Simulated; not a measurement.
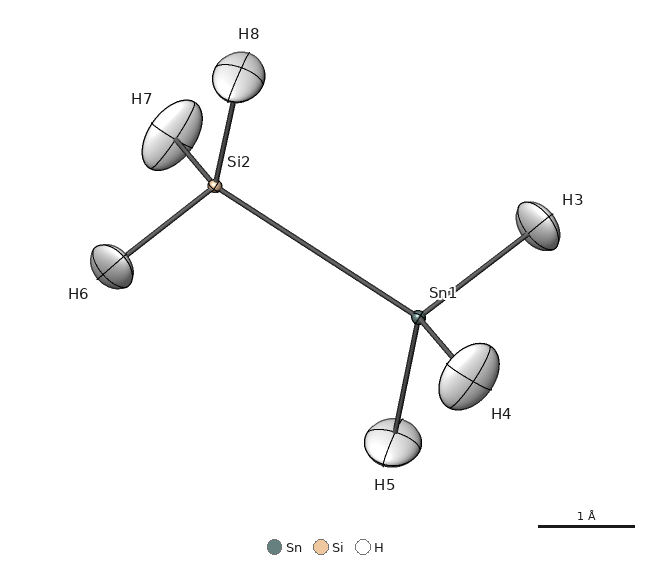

Displacement ellipsoids at the 50 % level, from the internal vibrations of the free molecule (harmonic, no overall translation or rotation; no half-axis is drawn under 0.075 Å). Vibrations computed with RKS PBE0-D4/def2-TZVP, core potentials on Sn. Temperature: 100 K.

Question. Which atom moves most?

Answer. H6, H7, H8, with U_eq = 0.0370 Å².

Question. Does H6 move more along its bond or across it?

Answer. Across it: the root-mean-square amplitude is 0.087 Å along the bond and up to 0.272 Å across, since bending and torsion are softer than stretching.

Give the displacement parameters, one line for each set of equivalent atoms.

```
      atom  U_eq (Å²)   rms amplitudes (Å)
       Sn1    0.00004  0.003, 0.003, 0.010
       Si2    0.00058  0.012, 0.012, 0.038
H3, H4, H5     0.0363  0.093, 0.190, 0.253
H6, H7, H8     0.0370  0.086, 0.172, 0.272
```

Run time: the PBE0-D4/def2-TZVP vibrational analysis behind this (8 atoms in its input) took 81 s of wall time on 4 threads of Intel Xeon at 2.5 GHz. Command: `dft run in.yaml --threads 4 --pin off --events-out ev --progress --plain --max-ram 9574MiB`. The host was shared, and the program was a development build.
